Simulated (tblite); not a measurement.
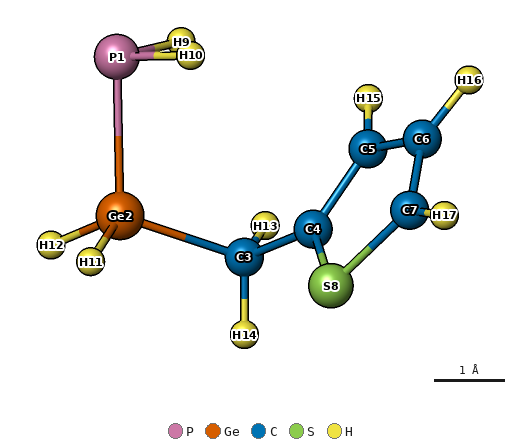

The input geometry (ball-and-stick view, seen at a tilt; atoms are numbered from 1 in the order of the input). Sticks mark near contacts.

**Geometry relaxation of C$_{5}$H$_{9}$GePS**

System: C$_{5}$H$_{9}$GePS, SMILES [PH2][GeH2][CH2]c1cccs1.
Method: GFN2-xTB geometry optimisation, gas phase (tblite 0.8.0).

It belongs to a series of runs on one base structure; here: H on C replaced by 2-thienyl.

### Input
```
{"job": {"kind": "relax", "xc": "GFN2-xTB", "basis": "xTB"}, "charge": 0, "multiplicity": 1}
P      2.571200     1.015000     0.853300
Ge     2.106900    -0.942900    -0.232000
C      0.325800    -1.562400     0.227600
C     -0.691600    -0.527600    -0.193100
C     -1.225200     0.452200     0.639200
C     -2.103700     1.311800    -0.047100
C     -2.247600     1.011400    -1.395400
S     -1.282500    -0.323200    -1.738200
H      1.862300     0.623100     2.063500
H      1.419100     1.710300     0.284100
H      2.216600    -0.735400    -1.755100
H      3.131700    -2.025200     0.225200
H      0.250900    -1.739600     1.327900
H      0.120400    -2.513500    -0.308900
H     -0.985300     0.568000     1.683300
H     -2.607300     2.140900     0.447300
H     -2.868700     1.549200    -2.091500
```

The first line tells a small driver script what to run in tblite; the rest is the geometry in Å.

Run on 1 CPU thread, shared host.

Command:
```bash
OMP_NUM_THREADS=1 python <driver script> task.json out
```

### Output
```
step      E/eV     max force
  0    -624.45749    2.703
  1    -624.71199    0.766
  2    -624.76530    0.461
  3    -624.78556    0.378
  4    -624.80336    0.517
  5    -624.81787    0.408
  6    -624.82468    0.239
  7    -624.82770    0.161
  8    -624.82927    0.100
  9    -624.83074    0.099
 10    -624.83219    0.101
 11    -624.83311    0.073
 12    -624.83383    0.071
 13    -624.83465    0.078
 14    -624.83551    0.086
 15    -624.83615    0.062
 16    -624.83658    0.048
 17    -624.83697    0.055
 18    -624.83750    0.065
 19    -624.83817    0.063
 20    -624.83881    0.050
 21    -624.83925    0.049
 22    -624.83952    0.042
 23    -624.83975    0.053
 24    -624.83999    0.045
 25    -624.84027    0.044
 26    -624.84056    0.044
 27    -624.84084    0.045
 28    -624.84109    0.051
 29    -624.84133    0.039
 30    -624.84155    0.045
 31    -624.84176    0.035
 32    -624.84197    0.040
 33    -624.84218    0.039
 34    -624.84236    0.033
 35    -624.84249    0.026
 36    -624.84260    0.027
 37    -624.84272    0.029
 38    -624.84288    0.046
 39    -624.84306    0.051
 40    -624.84320    0.031
 41    -624.84328    0.020
 42    -624.84333    0.018
 43    -624.84339    0.031
 44    -624.84348    0.037
 45    -624.84358    0.030
 46    -624.84369    0.024
 47    -624.84381    0.034
 48    -624.84392    0.036
 49    -624.84405    0.030
 50    -624.84421    0.028
 51    -624.84439    0.034
 52    -624.84459    0.037
 53    -624.84481    0.037
 54    -624.84504    0.032
 55    -624.84524    0.032
 56    -624.84542    0.039
 57    -624.84562    0.042
 58    -624.84587    0.038
 59    -624.84614    0.039
 60    -624.84636    0.032
 61    -624.84650    0.025
 62    -624.84660    0.022
 63    -624.84668    0.020
 64    -624.84676    0.019
 65    -624.84681    0.023
 66    -624.84686    0.015
 67    -624.84691    0.015
 68    -624.84697    0.015
 69    -624.84702    0.012
 70    -624.84705    0.012
 71    -624.84708    0.013
 72    -624.84711    0.016
 73    -624.84714    0.013
 74    -624.84716    0.010
 75    -624.84718    0.009
```

### Trajectory as extended XYZ (Å, eV, eV/Å), 13 of the 76 frames kept, from step=0 to step=75
```
17
Properties=species:S:1:pos:R:3:forces:R:3 step=0 energy=-624.45749
P     2.5712    1.0150    0.8533   -0.9540   0.5770   0.4740
Ge    2.1069   -0.9429   -0.2320    1.0550   0.1170  -0.1900
C     0.3258   -1.5624    0.2276   -1.5210  -0.4270  -0.1550
C    -0.6916   -0.5276   -0.1931    0.3010   0.3890   2.5530
C    -1.2252    0.4522    0.6392    0.1830  -0.3150  -0.6330
C    -2.1037    1.3118   -0.0471   -0.3110   0.2810  -0.4840
C    -2.2476    1.0114   -1.3954   -0.1700   0.9500   2.0340
S    -1.2825   -0.3232   -1.7382    0.1450  -1.0750  -2.4760
H     1.8623    0.6231    2.0635    0.3970   0.2320  -0.9040
H     1.4191    1.7103    0.2841    0.7660  -0.6030   0.4580
H     2.2166   -0.7354   -1.7551    0.0340  -0.2000   0.3890
H     3.1317   -2.0252    0.2252   -0.3080   0.3130  -0.3200
H     0.2509   -1.7396    1.3279   -0.0310   0.0900  -0.7980
H     0.1204   -2.5135   -0.3089    0.0450   0.4550   0.4230
H    -0.9853    0.5680    1.6833   -0.0290  -0.1240  -0.0630
H    -2.6073    2.1409    0.4473    0.1320  -0.3010  -0.2550
H    -2.8687    1.5492   -2.0915    0.2650  -0.3580  -0.0530
17
Properties=species:S:1:pos:R:3:forces:R:3 step=6 energy=-624.82468
P     2.5713    1.0633    0.8751    0.1450  -0.0090  -0.0590
Ge    2.1360   -0.9139   -0.2186   -0.1010   0.0660   0.0430
C     0.2773   -1.5549    0.2101    0.0060  -0.0710   0.0410
C    -0.7161   -0.5247   -0.1595    0.1440  -0.0460   0.1850
C    -1.2204    0.4574    0.6389   -0.0410  -0.0090   0.0790
C    -2.1023    1.3279   -0.0370   -0.0140   0.0070  -0.0620
C    -2.2320    1.0133   -1.3492   -0.0420   0.1110   0.0890
S    -1.2813   -0.3517   -1.7864   -0.0120  -0.0700  -0.0240
H     1.8695    0.6399    1.9930   -0.0160   0.0020   0.0480
H     1.4495    1.6594    0.3246   -0.0630   0.0310  -0.0170
H     2.2349   -0.7622   -1.7175    0.0800  -0.0270   0.0010
H     3.1129   -1.9993    0.1830    0.0140   0.0010  -0.0630
H     0.2383   -1.7443    1.2860   -0.0680   0.0330  -0.0230
H     0.0937   -2.5015   -0.2959   -0.0300   0.0640  -0.0840
H    -0.9913    0.5535    1.6871    0.0010  -0.0700  -0.0020
H    -2.6149    2.1445    0.4414    0.0170  -0.0090  -0.0430
H    -2.8323    1.5053   -2.0850   -0.0210  -0.0050  -0.1080
17
Properties=species:S:1:pos:R:3:forces:R:3 step=12 energy=-624.83383
P     2.5820    1.0697    0.8697    0.0420  -0.0110  -0.0300
Ge    2.1284   -0.9062   -0.2133   -0.0110  -0.0100   0.0020
C     0.2735   -1.5597    0.2158   -0.0140   0.0220  -0.0040
C    -0.7121   -0.5227   -0.1454   -0.0400  -0.0090   0.0180
C    -1.2277    0.4552    0.6497   -0.0060   0.0170  -0.0070
C    -2.1027    1.3289   -0.0368   -0.0190   0.0110   0.0040
C    -2.2313    1.0168   -1.3491    0.0070  -0.0250   0.0200
S    -1.2848   -0.3602   -1.7730    0.0050  -0.0120  -0.0430
H     1.8797    0.6481    1.9901    0.0230   0.0130   0.0470
H     1.4509    1.6606    0.3278   -0.0250   0.0440  -0.0200
H     2.2561   -0.7706   -1.7112    0.0070   0.0110  -0.0150
H     3.1117   -1.9928    0.1622    0.0280  -0.0230   0.0090
H     0.2213   -1.7496    1.2899   -0.0060  -0.0640  -0.0290
H     0.0836   -2.4898   -0.3176    0.0090   0.0290   0.0140
H    -0.9953    0.5383    1.6982   -0.0470   0.0130   0.0020
H    -2.6135    2.1495    0.4348    0.0040   0.0140  -0.0040
H    -2.8269    1.4966   -2.1017    0.0420  -0.0190   0.0380
17
Properties=species:S:1:pos:R:3:forces:R:3 step=19 energy=-624.83817
P     2.5913    1.0746    0.8551    0.0230   0.0130  -0.0010
Ge    2.1245   -0.9086   -0.2099    0.0450  -0.0220  -0.0070
C     0.2674   -1.5627    0.2166   -0.0100  -0.0070  -0.0090
C    -0.7221   -0.5268   -0.1312   -0.0260   0.0200  -0.0540
C    -1.2410    0.4538    0.6575   -0.0080   0.0210   0.0190
C    -2.1073    1.3310   -0.0353   -0.0180  -0.0160  -0.0230
C    -2.2298    1.0112   -1.3456    0.0230  -0.0110  -0.0440
S    -1.2835   -0.3674   -1.7645   -0.0210   0.0270   0.0060
H     1.9127    0.6696    1.9989    0.0220   0.0190  -0.0140
H     1.4555    1.6759    0.3272    0.0050  -0.0130   0.0080
H     2.2674   -0.7690   -1.7102   -0.0290   0.0020   0.0300
H     3.1190   -1.9974    0.1573   -0.0420   0.0360   0.0110
H     0.2103   -1.7855    1.2818    0.0230  -0.0170   0.0540
H     0.0808   -2.4795   -0.3364    0.0010  -0.0420  -0.0410
H    -1.0259    0.5392    1.7079    0.0050   0.0000   0.0510
H    -2.6133    2.1610    0.4257    0.0060  -0.0180   0.0070
H    -2.8130    1.4926   -2.1049    0.0020   0.0070   0.0070
17
Properties=species:S:1:pos:R:3:forces:R:3 step=25 energy=-624.84027
P     2.6067    1.0809    0.8427   -0.0260   0.0050   0.0020
Ge    2.1215   -0.9082   -0.2036   -0.0180   0.0070   0.0030
C     0.2611   -1.5699    0.2151    0.0220   0.0120  -0.0010
C    -0.7287   -0.5292   -0.1258    0.0020  -0.0210  -0.0120
C    -1.2493    0.4522    0.6631   -0.0070  -0.0260  -0.0150
C    -2.1122    1.3277   -0.0373    0.0210   0.0110   0.0080
C    -2.2256    1.0129   -1.3498   -0.0060  -0.0040   0.0090
S    -1.2838   -0.3684   -1.7631    0.0160   0.0080   0.0370
H     1.9425    0.6899    1.9995    0.0330   0.0080  -0.0040
H     1.4612    1.6776    0.3299    0.0190  -0.0050  -0.0020
H     2.2589   -0.7665   -1.7020   -0.0130  -0.0040  -0.0020
H     3.1131   -1.9941    0.1652   -0.0090   0.0010   0.0130
H     0.2128   -1.8093    1.2789   -0.0260   0.0080  -0.0100
H     0.0814   -2.4806   -0.3541   -0.0020   0.0180   0.0090
H    -1.0444    0.5396    1.7177    0.0070  -0.0210  -0.0380
H    -2.6147    2.1601    0.4219   -0.0190  -0.0020   0.0090
H    -2.8074    1.4973   -2.1081    0.0070   0.0040  -0.0050
17
Properties=species:S:1:pos:R:3:forces:R:3 step=31 energy=-624.84176
P     2.6201    1.0880    0.8286    0.0120   0.0150  -0.0090
Ge    2.1145   -0.9041   -0.1968   -0.0140   0.0100   0.0090
C     0.2585   -1.5718    0.2154   -0.0240  -0.0080  -0.0030
C    -0.7347   -0.5353   -0.1256    0.0140   0.0140   0.0020
C    -1.2584    0.4438    0.6630    0.0160   0.0010   0.0080
C    -2.1134    1.3267   -0.0371   -0.0210  -0.0230   0.0110
C    -2.2222    1.0141   -1.3506    0.0000   0.0140   0.0040
S    -1.2796   -0.3664   -1.7628    0.0020  -0.0030  -0.0330
H     1.9836    0.7108    2.0040    0.0060   0.0020   0.0010
H     1.4683    1.6801    0.3288   -0.0090   0.0130   0.0090
H     2.2426   -0.7677   -1.6950    0.0050  -0.0080  -0.0160
H     3.1002   -1.9886    0.1798    0.0230  -0.0260   0.0040
H     0.2016   -1.8242    1.2756   -0.0180   0.0160  -0.0110
H     0.0835   -2.4748   -0.3666    0.0100  -0.0170   0.0150
H    -1.0523    0.5254    1.7163   -0.0010  -0.0040   0.0180
H    -2.6230    2.1536    0.4249    0.0030  -0.0030  -0.0030
H    -2.7964    1.5024   -2.1118   -0.0020   0.0080  -0.0080
17
Properties=species:S:1:pos:R:3:forces:R:3 step=38 energy=-624.84288
P     2.6311    1.0989    0.8133    0.0190  -0.0180  -0.0230
Ge    2.1096   -0.9040   -0.1898    0.0250   0.0050  -0.0050
C     0.2527   -1.5747    0.2138    0.0000  -0.0090   0.0100
C    -0.7362   -0.5368   -0.1313    0.0030   0.0020   0.0130
C    -1.2629    0.4360    0.6631   -0.0170  -0.0050  -0.0020
C    -2.1199    1.3189   -0.0342    0.0050   0.0210  -0.0100
C    -2.2202    1.0179   -1.3513   -0.0010   0.0030   0.0020
S    -1.2739   -0.3585   -1.7686    0.0030  -0.0050  -0.0460
H     2.0215    0.7299    2.0045   -0.0040  -0.0020   0.0120
H     1.4700    1.6900    0.3354   -0.0200   0.0070   0.0030
H     2.2338   -0.7759   -1.6915    0.0090  -0.0120   0.0120
H     3.0971   -1.9908    0.1899   -0.0030   0.0100  -0.0060
H     0.1818   -1.8260    1.2727    0.0110   0.0050   0.0130
H     0.0875   -2.4795   -0.3682   -0.0100  -0.0030   0.0010
H    -1.0601    0.5102    1.7180   -0.0060  -0.0030   0.0030
H    -2.6299    2.1450    0.4281   -0.0090   0.0000   0.0130
H    -2.7889    1.5114   -2.1138   -0.0050   0.0040   0.0090
17
Properties=species:S:1:pos:R:3:forces:R:3 step=44 energy=-624.84348
P     2.6356    1.1019    0.8016   -0.0060   0.0050   0.0080
Ge    2.1091   -0.9054   -0.1872    0.0060  -0.0170  -0.0100
C     0.2501   -1.5761    0.2151    0.0080   0.0110  -0.0070
C    -0.7366   -0.5374   -0.1360   -0.0100  -0.0010   0.0020
C    -1.2685    0.4303    0.6609    0.0030   0.0120   0.0000
C    -2.1218    1.3184   -0.0347   -0.0100  -0.0110   0.0010
C    -2.2188    1.0222   -1.3530    0.0020   0.0040  -0.0020
S    -1.2683   -0.3513   -1.7770   -0.0010   0.0200   0.0310
H     2.0419    0.7385    2.0038    0.0110  -0.0040  -0.0030
H     1.4667    1.6942    0.3420   -0.0030  -0.0120  -0.0050
H     2.2361   -0.7866   -1.6884    0.0060  -0.0030  -0.0050
H     3.0988   -1.9903    0.1928   -0.0050   0.0110   0.0060
H     0.1779   -1.8219    1.2756    0.0040   0.0050  -0.0050
H     0.0854   -2.4829   -0.3641   -0.0050   0.0010   0.0070
H    -1.0685    0.5002    1.7168   -0.0090  -0.0080  -0.0040
H    -2.6367    2.1388    0.4337    0.0040  -0.0100  -0.0100
H    -2.7893    1.5194   -2.1119    0.0070  -0.0030  -0.0020
17
Properties=species:S:1:pos:R:3:forces:R:3 step=50 energy=-624.84421
P     2.6407    1.1070    0.7844   -0.0100  -0.0040  -0.0130
Ge    2.1110   -0.9081   -0.1903   -0.0210   0.0080   0.0040
C     0.2488   -1.5733    0.2137   -0.0040   0.0030   0.0040
C    -0.7397   -0.5361   -0.1379    0.0190   0.0140  -0.0150
C    -1.2790    0.4253    0.6613   -0.0140  -0.0200   0.0100
C    -2.1314    1.3147   -0.0330    0.0070   0.0070   0.0050
C    -2.2155    1.0322   -1.3550   -0.0030  -0.0190   0.0040
S    -1.2577   -0.3347   -1.7810    0.0130  -0.0150  -0.0090
H     2.0806    0.7451    2.0037   -0.0010  -0.0080  -0.0220
H     1.4574    1.6877    0.3460    0.0010  -0.0120   0.0110
H     2.2463   -0.8058   -1.6915    0.0030   0.0040  -0.0100
H     3.1009   -1.9845    0.2051    0.0030  -0.0150   0.0120
H     0.1796   -1.8121    1.2760    0.0030   0.0100   0.0070
H     0.0771   -2.4856   -0.3550    0.0160   0.0130  -0.0130
H    -1.0904    0.4808    1.7196   -0.0050   0.0160   0.0150
H    -2.6508    2.1296    0.4380   -0.0170   0.0130   0.0070
H    -2.7850    1.5300   -2.1140    0.0120   0.0060   0.0000
17
Properties=species:S:1:pos:R:3:forces:R:3 step=56 energy=-624.84542
P     2.6485    1.1131    0.7451    0.0010   0.0090  -0.0120
Ge    2.1110   -0.9138   -0.1965    0.0330   0.0200   0.0010
C     0.2474   -1.5652    0.2136    0.0130   0.0020   0.0110
C    -0.7392   -0.5276   -0.1395   -0.0090  -0.0140   0.0260
C    -1.3045    0.4122    0.6678    0.0150   0.0170  -0.0050
C    -2.1489    1.3082   -0.0282   -0.0160  -0.0070  -0.0040
C    -2.2111    1.0408   -1.3547    0.0110   0.0220  -0.0030
S    -1.2334   -0.3096   -1.7868    0.0050   0.0010  -0.0040
H     2.1481    0.7509    1.9890   -0.0040  -0.0200  -0.0060
H     1.4380    1.6704    0.3587   -0.0160   0.0100  -0.0030
H     2.2636   -0.8353   -1.6984   -0.0080  -0.0080   0.0080
H     3.0991   -1.9798    0.2335   -0.0100  -0.0190  -0.0060
H     0.1824   -1.7926    1.2785   -0.0050  -0.0170   0.0030
H     0.0735   -2.4807   -0.3495    0.0030   0.0100   0.0030
H    -1.1347    0.4560    1.7302    0.0020   0.0010  -0.0050
H    -2.6809    2.1150    0.4440   -0.0090  -0.0110   0.0010
H    -2.7658    1.5501   -2.1167   -0.0050   0.0060  -0.0070
17
Properties=species:S:1:pos:R:3:forces:R:3 step=62 energy=-624.84660
P     2.6528    1.1284    0.7033   -0.0030   0.0020   0.0100
Ge    2.1194   -0.9150   -0.2001   -0.0110  -0.0180  -0.0010
C     0.2514   -1.5542    0.2191   -0.0060   0.0020  -0.0050
C    -0.7396   -0.5211   -0.1357    0.0090   0.0200   0.0020
C    -1.3268    0.4038    0.6728   -0.0070   0.0040   0.0040
C    -2.1695    1.3005   -0.0251    0.0100   0.0060  -0.0010
C    -2.2010    1.0563   -1.3571   -0.0010  -0.0030   0.0040
S    -1.2051   -0.2819   -1.7898    0.0050   0.0170   0.0070
H     2.2143    0.7463    1.9648    0.0020   0.0060   0.0070
H     1.4122    1.6558    0.3722   -0.0100   0.0030  -0.0050
H     2.2768   -0.8701   -1.7027   -0.0080  -0.0130   0.0030
H     3.0917   -1.9858    0.2580   -0.0080   0.0080  -0.0150
H     0.1850   -1.7815    1.2843    0.0080  -0.0060  -0.0070
H     0.0749   -2.4698   -0.3428    0.0110  -0.0070   0.0030
H    -1.1777    0.4339    1.7388    0.0040   0.0020  -0.0020
H    -2.7186    2.0937    0.4512   -0.0030  -0.0140  -0.0090
H    -2.7472    1.5728   -2.1212    0.0080  -0.0100   0.0030
17
Properties=species:S:1:pos:R:3:forces:R:3 step=69 energy=-624.84702
P     2.6502    1.1326    0.6900   -0.0040   0.0040   0.0090
Ge    2.1197   -0.9169   -0.2023   -0.0040  -0.0100   0.0000
C     0.2526   -1.5507    0.2204    0.0070   0.0050   0.0010
C    -0.7358   -0.5148   -0.1339    0.0010   0.0000  -0.0050
C    -1.3332    0.4028    0.6754   -0.0030  -0.0070   0.0050
C    -2.1756    1.2988   -0.0233    0.0040   0.0010  -0.0030
C    -2.1962    1.0620   -1.3566    0.0060  -0.0040  -0.0080
S    -1.1887   -0.2664   -1.7900    0.0110  -0.0050   0.0000
H     2.2364    0.7474    1.9596   -0.0020   0.0090  -0.0070
H     1.3996    1.6494    0.3767    0.0010  -0.0050   0.0030
H     2.2770   -0.8897   -1.7043   -0.0080   0.0010  -0.0090
H     3.0881   -1.9870    0.2610    0.0080   0.0000  -0.0010
H     0.1889   -1.7772    1.2858   -0.0050  -0.0040  -0.0010
H     0.0769   -2.4678   -0.3399   -0.0090   0.0070   0.0030
H    -1.1917    0.4276    1.7422    0.0030   0.0020   0.0100
H    -2.7363    2.0837    0.4521   -0.0020   0.0020   0.0050
H    -2.7390    1.5781   -2.1227   -0.0030   0.0040  -0.0020
17
Properties=species:S:1:pos:R:3:forces:R:3 step=75 energy=-624.84718
P     2.6481    1.1337    0.6874   -0.0050  -0.0020  -0.0050
Ge    2.1205   -0.9189   -0.2040   -0.0010   0.0050   0.0030
C     0.2538   -1.5496    0.2220   -0.0010  -0.0020   0.0010
C    -0.7332   -0.5124   -0.1320    0.0040   0.0020  -0.0020
C    -1.3346    0.4026    0.6773    0.0030   0.0000  -0.0010
C    -2.1763    1.2979   -0.0235    0.0000   0.0000   0.0020
C    -2.1923    1.0631   -1.3574    0.0010   0.0010   0.0020
S    -1.1797   -0.2620   -1.7894   -0.0020   0.0000   0.0010
H     2.2382    0.7511    1.9587    0.0000  -0.0040  -0.0010
H     1.3947    1.6458    0.3787    0.0000  -0.0020  -0.0040
H     2.2719   -0.8949   -1.7076   -0.0040   0.0050   0.0070
H     3.0905   -1.9879    0.2594    0.0050   0.0010  -0.0030
H     0.1887   -1.7780    1.2868    0.0000  -0.0010   0.0020
H     0.0741   -2.4649   -0.3397   -0.0010  -0.0040   0.0020
H    -1.1944    0.4276    1.7446   -0.0040  -0.0030  -0.0010
H    -2.7409    2.0801    0.4521    0.0000   0.0020   0.0000
H    -2.7361    1.5788   -2.1233    0.0060   0.0010  -0.0020
```

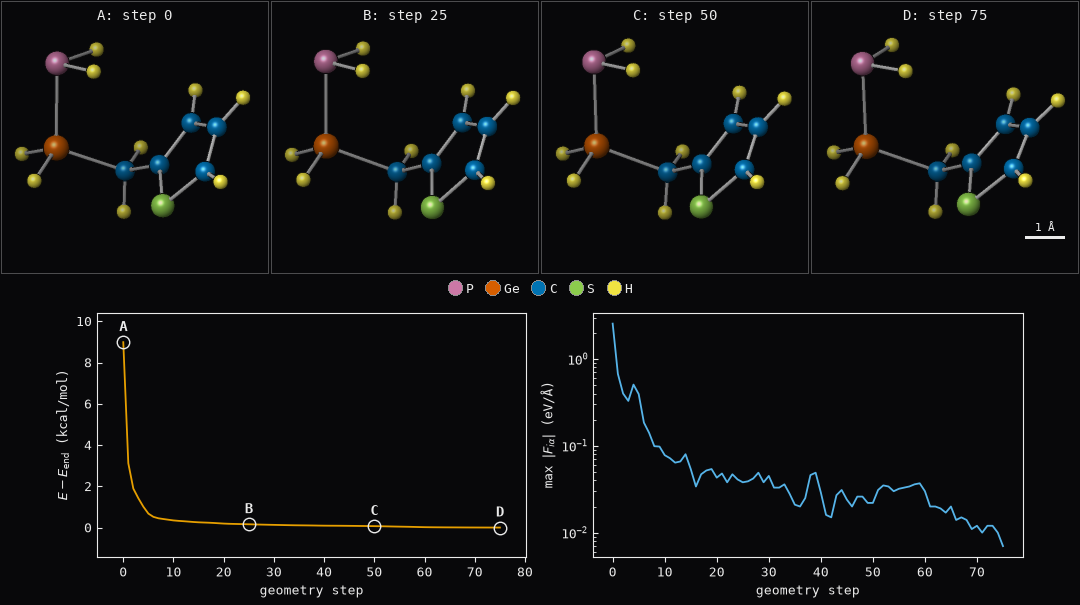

Frames of the relaxation (ball-and-stick view, seen at a tilt) above the curves, on which the letters mark them (steps are counted from 0).

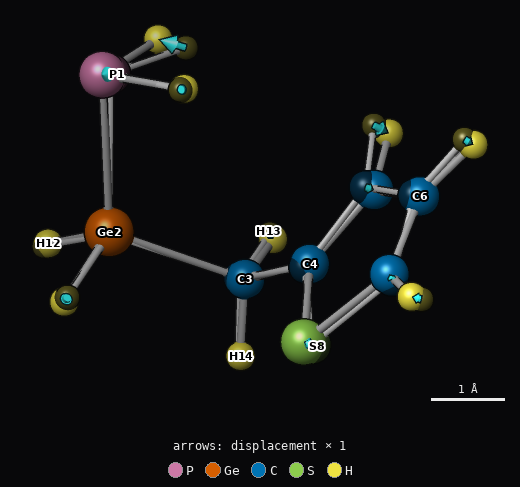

Start (faint) and end (solid) with the displacements as teal arrows, at true length (ball-and-stick view, seen at a tilt). The two geometries are laid on each other by the best rigid fit. The energy falls by 8.99 kcal/mol in 75 geometry steps. Largest force component: 2.6 eV/Å at the start, 0.007 eV/Å at the end. H9 moves most after the best rigid fit: 0.41 Å. Largest moves by element: H 0.41 Å, P 0.22 Å, S 0.13 Å, C 0.13 Å, Ge 0.04 Å. Distances before and after: Ge2–C3 1.941 → 2.016 Å, P1–H10 1.461 → 1.389 Å, C4–S8 1.667 → 1.735 Å, Ge2–H12 1.559 → 1.516 Å. Among the angles that change: S8–C7–H17 126.5° → 119.3°, C3–C4–S8 125.5° → 120.2°, H11–Ge2–H12 109.7° → 104.5°. (Atoms are counted from 1 in the order of the input.)

### Key numbers

| quantity | value |
| --- | --- |
| outcome | converged |
| total energy | −624.8472 eV |
| wall time | 0.66 s |
| peak memory | 0.18 GiB |

Hardware used: one thread of Arm Neoverse V1. The machine was shared with other jobs.
